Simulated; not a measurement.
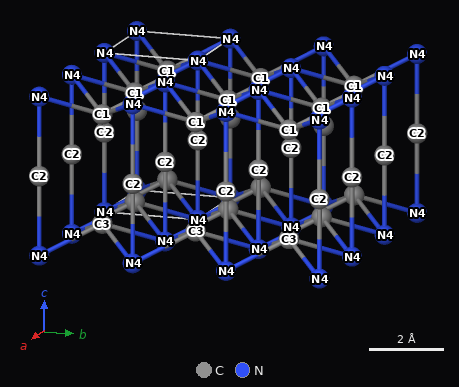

Starting structure of solid C3N (a generated structure, set up in P4/mmm) (coarse preliminary run). The picture is a ball-and-stick view of the cell of the calculation, repeated 3 × 3 × 1 with one cell outlined, seen slightly off an axis.

All numbers below come from DFT PBE, scalar-relativistic, plane waves, PAW.

The input:
```yaml
crystal:
  lattice:
    - [2.6986882448, 0.0, 0.0]
    - [0.0, 2.6986882448, 0.0]
    - [0.0, 0.0, 4.4641204548]
  atoms:
    - { symbol: C, position: [0.5, 0.5, 0.8432028832] }
    - { symbol: C, position: [0.0, 0.0, 0.5] }
    - { symbol: C, position: [0.5, 0.5, 0.1567971168] }
    - { symbol: "N", position: [0.0, 0.0, 0.0] }
basis:
  ecutwfc: 420
kpoints:
  mp_grid: { grid: [6, 6, 4] }
hamiltonian:
  xc: pbe
scf:
  occupations: { method: gaussian, width: 0.1 }
  lower_state_search: "off"
output:
  forces: true
  stress: true
  eigenvalues: true
relax:
  adjacent_minimum: "off"
  f_tol: 0.04
  max_steps: 70
  cell: { stress_tol: 0.4 }
```

Command:
```bash
dft run input.yaml --threads 1 --pin off --max-ram 2560MiB --backend cpu --events-out ev --progress --plain --runs-dir out
```

**What does the optimiser find from here?**

The largest moves relative to the cell, 0.007 Å, are those of C1 and C3. C3 goes along +c. N stays in place. The drawn cell changes as follows: a = b 2.699 → 2.738 Å (+1.4 %), c 4.464 → 4.378 Å (−1.9 %); the volume changes by +0.9 %. Some distances before and after: C2–N4 2.232 → 2.189 Å, C1–N4 2.033 → 2.056 Å, C1–C3 1.400 → 1.387 Å. The space group stays P4/mmm (No. 123). After 4 accepted moves (5 points after the start) the energy has fallen by 5.3 meV per atom. Largest force component: 0.066 eV/Å at the start, 0.0016 eV/Å at the end. The pressure goes from −0.14 to 0.12 GPa. At 1 point the geometry stayed and the basis and grid were re-selected for the new cell (energy shift of 0.3 meV per atom at most each time). Cost: 5.9 s on 1 thread of Arm Neoverse V1, with other jobs on the host, peak memory 0.28 GiB.

History of the run:

| step | E − E(0), meV/atom | largest force component, eV/Å | pressure, GPa | volume, Å³/atom | note |
| --- | --- | --- | --- | --- | --- |
| 0 | 0.00 | 0.0655 | -0.14 | 8.128 |  |
| 1 | -4.87 | 0.0527 | 1.15 | 8.056 |  |
| 2 | -5.07 | 0.0905 | 0.47 | 8.112 |  |
| 3 | -5.01 | 0.1788 | 1.04 | 8.162 |  |
| 4 | -5.08 | 0.0014 | 0.05 | 8.204 |  |
| 5 | -5.35 | 0.0016 | 0.12 | 8.204 | same geometry, new basis |

Final geometry:

```xyz
4
Lattice="2.7377 0.0000 0.0000 0.0000 2.7377 0.0000 0.0000 0.0000 4.3782" Properties=species:S:1:pos:R:3 pbc="T T T"
C     1.3689    1.3689    3.6848
C     0.0000    0.0000    2.1891
C     1.3689    1.3689    0.6934
N     0.0000    0.0000    0.0000
```

After the run, drawn alike:

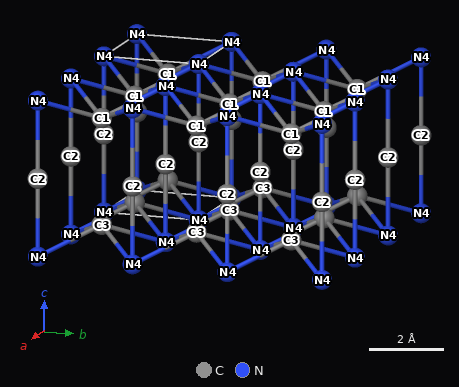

Limits of the set-up: the k-point mesh may be coarse for a cell with partly filled bands.
